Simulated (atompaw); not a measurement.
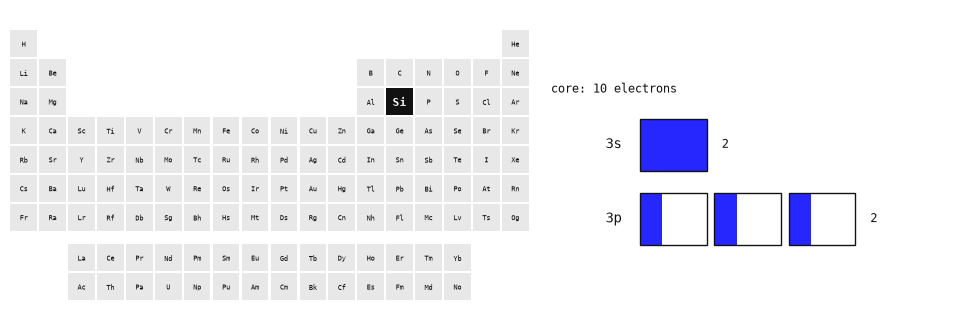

Figure 1. Left, the place of silicon in the periodic table; right, the valence shells of the reference configuration: a box for each of the 2l + 1 orbitals, shaded by the share of the shell that is filled, with the electron count at the right.

Si: pseudopotential generation

System: silicon (Si, Z = 14), core [Ne], reference valence 3s2 3p2, valence charge 4.
Method: PAW (atompaw) potential, PBE, non-relativistic, made with atompaw 4.2.0.5.

### Input file
```
Si 14
GGA-PBE loggrid 1500 logderivrange -3 5 201
3 3 0 0 0 0
3 1 2
0 0 0
c
c
v
c
v
2
2.40 1.90 2.00 1.76
y
1.5
n
y
4.75
n
y
0.25
y
1.35
n
custom rrkj vanderbiltortho besselshape
bessel
2.40
2.40
2.30
2.40
2.40
2.40
```

The lines that ask for output files, and the closing END, are left off the end of the input.

Run as:
```bash
atompaw < Si.input > Si.log
```

### Log
```
 Completed calculations for Si (AE)

 Exchange-correlation type: GGA, Perdew-Burke-Ernzerhof

 Radial integration grid is logarithmic
 r0 =   5.6515946E-04 h =   7.9122324E-03   n =      1500 rmax =   8.0000000E+01

 Non-relativistic calculation

 AEatom converged in  30 iterations
   nz     =  14.00
   delta  =       3.678688585454E-17

 All Electron Orbital energies:
  n  l      occupancy      energy
  1  0      2.0000000E+00 -1.3091500E+02
  2  0      2.0000000E+00 -1.0204810E+01
  3  0      2.0000000E+00 -7.9146109E-01
  2  1      6.0000000E+00 -7.0257978E+00
  3  1      2.0000000E+00 -3.0063392E-01

 Total energy
   Total                    :     -578.40550579698390

 ---
 Completed calculations for Si (SC)

 Exchange-correlation type: GGA, Perdew-Burke-Ernzerhof

 Radial integration grid is logarithmic
 r0 =   5.6515946E-04 h =   7.9122324E-03   n =      1500 rmax =   8.0000000E+01

 Non-relativistic calculation

 SCatom converged in   1 iterations
   nz     =  14.00
   delta  =       2.092897083865E-17

 Valence Electron Orbital energies:
  n  l      occupancy      energy
   3  0      2.0000000E+00 -7.9146109E-01
   3  1      2.0000000E+00 -3.0063392E-01

 Total energy
   Total                    :     -578.40550579669650
   Valence                  :      -46.21189735138504

 PAW parameters:
       lmax =            2
         rc =    2.4029077890855985
        irc =         1057
   rc_shape =    1.9101163967929535
    rc_vloc =    2.0030104888169538
    rc_core =    1.7647649262651954
   Vloc: truncated form - Vps(r)=A.sin(qr)/r for r<rc
   Projector type: RRKJ pseudization + Vanderbilt ortho.
   Bessel compensation charge shape zeroed at   1.9101E+00

 Number of basis functions     6
 No.   n  nodes  l      Energy         Cp coeff         Occ
  1    3    2    0   -0.7914611E+00  0.9909079E+01  0.2000000E+01
  2  999    3    0    0.1500000E+01  0.6790982E+00  0.0000000E+00
  3    3    1    1   -0.3006339E+00  0.2218612E+02  0.2000000E+01
  4  999    2    1    0.4750000E+01  0.1598477E+01  0.0000000E+00
  5  999    0    2    0.2500000E+00  0.1079389E+03  0.0000000E+00
  6  999    1    2    0.1350000E+01  0.1867658E+02  0.0000000E+00

 Eigenvalues of overlap operator (in the basis of projectors):
    1        1.02774667E-01
    2        3.96888567E-01
    3        1.59611327E+00
    4        2.96056126E+00
    5        6.90409590E+00
    6        7.77420596E+01

 Orbital leakage outside PAW augmentation regions
   orb  is_core?  %out_of_sphere
   1 0    T           0.00
   2 0    T           0.00
   3 0    F          33.74
   2 1    T           0.01
   3 1    F          56.46

 Summary of PAW energies
   Total valence energy     :    -46.21234307379896
   Smooth energy            :     10.13632118733802
   One center               :    -56.34866426113698
   Smooth kinetic           :      3.02982351044882
   Vloc energy              :      2.34068940348268
   Smooth exch-corr         :     -2.80709306070423
   One-center xc            :    -38.38228024868192

  Detected negative values for pseudo core + nhat
    which may cause trouble
  Please try reducing rc_core and or adjusting compensation charge shape
```

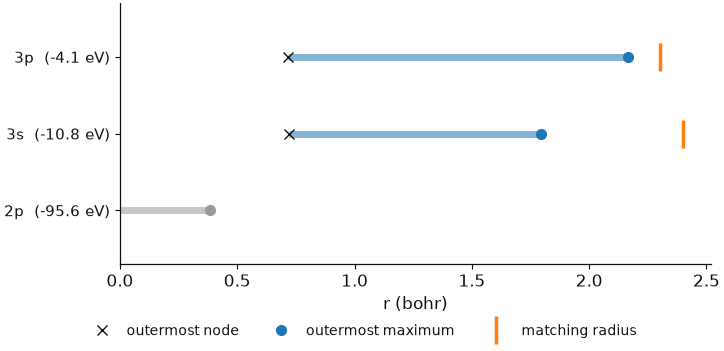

Figure 2. Outer shells of the all-electron reference atom: each bar runs from the outermost node (or the nucleus) to the outermost maximum of u(r); the tick is the radius chosen for the pseudo-wave. Shells without a tick have no pseudo-wave of their own. Levels, nodes and maxima are from ld1.x, non-relativistic.

- Radii against the shells: 3s: 2.40 bohr, outside the maximum; 3p: 2.30 bohr, outside the maximum.

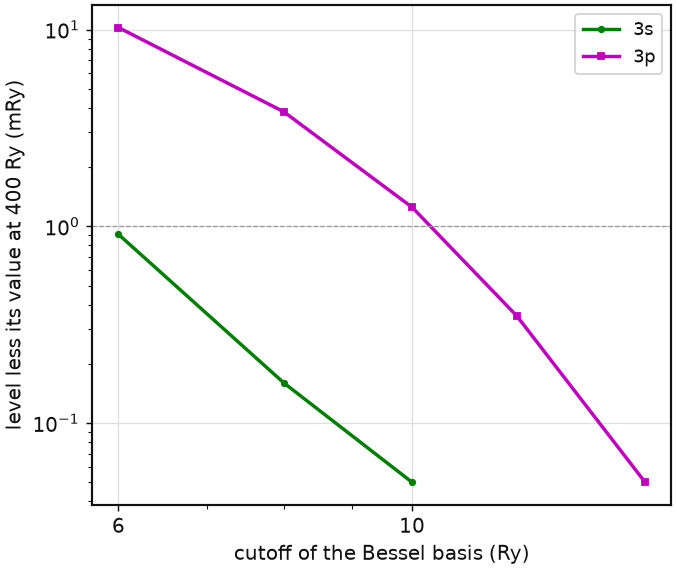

Figure 3. The pseudo-atom Hamiltonian at the reference potential is diagonalised in spherical Bessel functions (20 bohr box) up to the cutoff. Curves: distance of each valence level from its value at 400 Ry.

- Cutoffs from which each level stays within 1 mRy: 3s: 6 Ry or less; 3p: 12 Ry.
- Hardest occupied shell: 3p: its level needs 12 Ry to come within 1 mRy, against 6 Ry or less for 3s.
- Cutoffs for 10 and 1 mRy in the occupation-weighted sum of levels: 8 Ry and 12 Ry, on the ladder of cutoffs that was run.

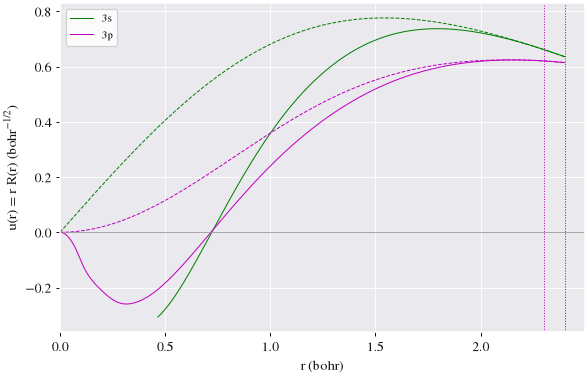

Figure 4. Partial waves u(r) = r R(r), all-electron (solid) and pseudo (dashed). Dotted lines mark the matching radii. The innermost oscillations of some all-electron curves aren't drawn. Pseudo-waves: 3s has no node; 3p has no node.

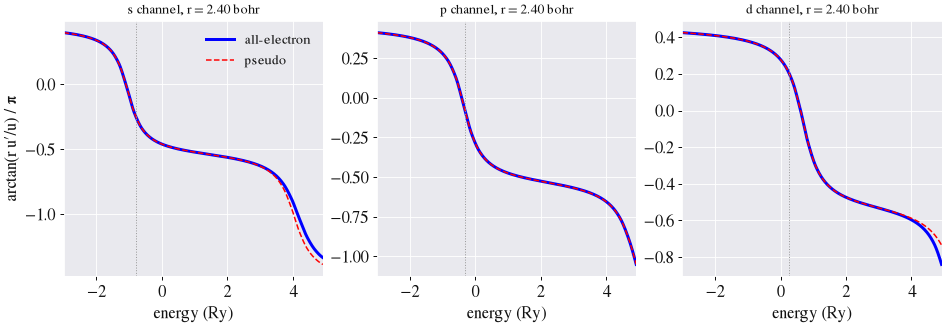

Figure 5. Unwrapped phase arctan(r u′/u) in units of π against energy, all-electron (solid) and pseudo (dashed); the pseudo phase is matched to the all-electron one at the reference energy. Here u = r R(r). The dotted line marks the reference energy of the channel.

- Poles, where the radial function vanishes at the test radius: s: all-electron at 0.5 Ry, pseudo at 0.5 Ry; p: all-electron at 1.4 Ry, pseudo at 1.4 Ry; d: all-electron at 2.4 Ry, pseudo at 2.4 Ry.
- Ghost states: the plot shows none: the two phases stay within 0.34 rad of each other in all channels drawn. The separate test gives: no ghost state below the valence levels in the s, p, d, f channels.
- Range over which the phases agree within 0.05 rad: s: up to about 3.5 Ry; p: over the whole range drawn; d: up to about 4.2 Ry.

### Summary

- outcome: generated
- cutoffs needed: 8 Ry and 12 Ry (the cutoffs, on a coarse ladder, from which the occupation-weighted sum of valence levels, in a spherical-Bessel basis at the reference potential, stays within 10 and 1 mRy of its value at 400 Ry); ghost states and empty shells don't enter this sum
- ghost test: no ghost state below the valence levels in the s, p, d, f channels (spherical-Bessel basis up to 400 Ry, 20 bohr box)
- lowest eigenvalue of the overlap operator S in a Bessel basis (separate test): 0.52 (s channel)
- overlap eigenvalues printed by atompaw (projector basis): 0.103, 0.397, 1.6, 2.96, 6.9, 77.7
- warning: the pseudo core plus compensation charge is negative at some radii, so no UPF file was written
- share of each valence orbital outside the PAW sphere: 3s 34 %, 3p 56 %
- range over which the phases arctan(r u′/u) at the test radius agree within 0.05 rad (a looser test near the poles than one of phase shifts): s: up to about 3.5 Ry; p: over the whole range computed; d: up to about 4.2 Ry
- valence energy, all-electron and PAW: −46.2119 and −46.2123 Ry
- hardware: 1 CPU thread, shared host

The atompaw run behind this took 0.31 s (wall time) on one thread (processor not recorded).
